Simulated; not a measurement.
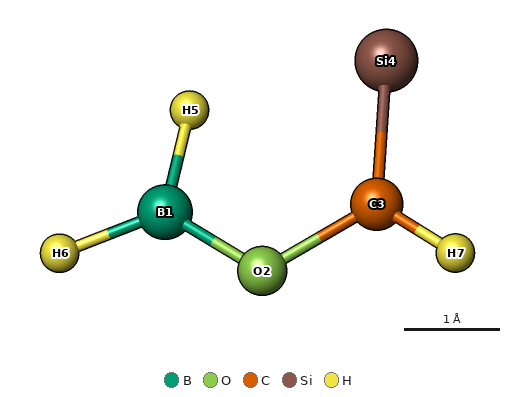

The structure as given in the input (ball-and-stick view, seen at a tilt; atoms are numbered from 1 in the order of the input).

## Two runs on CH3BOSi

System: CH3BOSi.
Method of the first run: RKS PBE-D4/def2-TZVPP.

The geometry comes from this level: PBE0-D4/def2-TZVP. Text and figures count atoms from 1; the logs count them from 0 in places.

The input, the first run:
```yaml
crystal:
  periodic: [false, false, false]
  atoms:
    - {symbol: B, position_ang: [-0.598256, 0.884701, 0.386275]}
    - {symbol: O, position_ang: [0.288696, 0.017417, 0.876460]}
    - {symbol: C, position_ang: [0.720547, -0.906834, -0.085386]}
    - {symbol: Si, position_ang: [0.134177, -0.885794, -1.731140]}
    - {symbol: H, position_ang: [-0.901787, 0.749540, -0.814189]}
    - {symbol: H, position_ang: [-1.086592, 1.749817, 1.042726]}
    - {symbol: H, position_ang: [1.443225, -1.608846, 0.325245]}
basis:
  gaussian: {orbitals: def2-TZVPP}
hamiltonian: {xc: pbe, dispersion: d4}
```

Launched with:
```bash
dft run in.yaml --threads 2 --pin off --events-out ev --progress --plain --max-ram 4352MiB
```

Hardware: 2 threads of Arm Neoverse V1, 23 GiB of memory available, shared host.

Output (the first run):
```
Functional definition: PBE
  parameter kappa = 0.804
  parameter beta = 0.06672455060314922
  exchange = pbe_x(kappa = kappa, mu = beta*pi^2/3)
  correlation = pbe_c(beta = beta)
965 factors; their error is unknown
mean field evaluation 1: about -11664.6818 eV, gradient 7.1e1 eV
mean field evaluation 2: about -11519.8503 eV, gradient 2.1e2 eV
mean field evaluation 4: about -11674.9881 eV, gradient 3.4e1 eV
mean field evaluation 8: about -11677.4616 eV, gradient 2.4e-1 eV
mean field evaluation 16: about -11677.4302 eV, gradient 2.6e-4 eV
mean field -11677.43022309 eV, -429.1376454522 hartree, gradient 3.3e-5 eV, S^2 0.000000; 0 other end points of the search recorded, 0 dependent functions left out
reference -11677.43026258 eV, -429.1376469034 hartree; 18, 18 occupied and 159, 159 virtual orbitals, 965 factors
Total energy: -11677.58228180 eV, -429.1432335064 hartree
```

The input of the second run differs as follows (lines with − go, lines with + come):
```diff
-    - {symbol: B, position_ang: [-0.598256, 0.884701, 0.386275]}
-    - {symbol: O, position_ang: [0.288696, 0.017417, 0.876460]}
-    - {symbol: C, position_ang: [0.720547, -0.906834, -0.085386]}
-    - {symbol: Si, position_ang: [0.134177, -0.885794, -1.731140]}
-    - {symbol: H, position_ang: [-0.901787, 0.749540, -0.814189]}
-    - {symbol: H, position_ang: [-1.086592, 1.749817, 1.042726]}
-    - {symbol: H, position_ang: [1.443225, -1.608846, 0.325245]}
+    - {symbol: B, position_ang: [-0.597818, 0.884221, 0.386267]}
+    - {symbol: O, position_ang: [0.288947, 0.017409, 0.877258]}
+    - {symbol: C, position_ang: [0.720688, -0.906883, -0.085067]}
+    - {symbol: Si, position_ang: [0.132661, -0.883848, -1.730388]}
+    - {symbol: H, position_ang: [-0.900720, 0.748257, -0.814549]}
+    - {symbol: H, position_ang: [-1.087131, 1.749861, 1.041218]}
+    - {symbol: H, position_ang: [1.443372, -1.609017, 0.325263]}
```

Predict how the results change.

With the same method and basis, the second run lies 0.01 kcal/mol lower.

Output (the second run):
```
Functional definition: PBE
  parameter kappa = 0.804
  parameter beta = 0.06672455060314922
  exchange = pbe_x(kappa = kappa, mu = beta*pi^2/3)
  correlation = pbe_c(beta = beta)
965 factors; their error is unknown
mean field evaluation 1: about -11664.6865 eV, gradient 7.1e1 eV
mean field evaluation 2: about -11519.8670 eV, gradient 2.1e2 eV
mean field evaluation 4: about -11674.9840 eV, gradient 3.4e1 eV
mean field evaluation 8: about -11677.4619 eV, gradient 2.4e-1 eV
mean field evaluation 16: about -11677.4304 eV, gradient 2.6e-4 eV
mean field -11677.43043491 eV, -429.1376532362 hartree, gradient 3.3e-5 eV, S^2 0.000000; 0 other end points of the search recorded, 0 dependent functions left out
reference -11677.43047440 eV, -429.1376546876 hartree; 18, 18 occupied and 159, 159 virtual orbitals, 965 factors
Total energy: -11677.58251674 eV, -429.1432421406 hartree
```

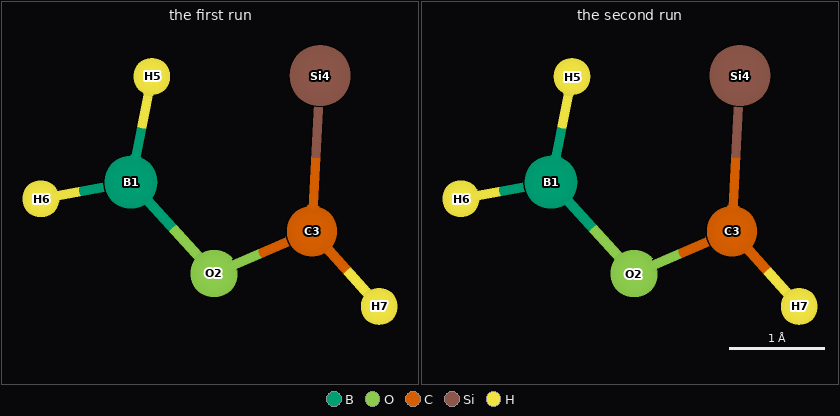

The two input geometries at one scale (ball-and-stick view, seen at a tilt). No atom moves by more than 0.005 Å after the best rigid fit.

The two runs side by side:

| quantity | the first run | the second run |
| --- | --- | --- |
| outcome | converged | converged |
| total energy (hartree) | −429.143234 | −429.143242 |
| basis functions | 177 | 177 |
| wall time (shared host) | 1.8 s | 1.8 s |
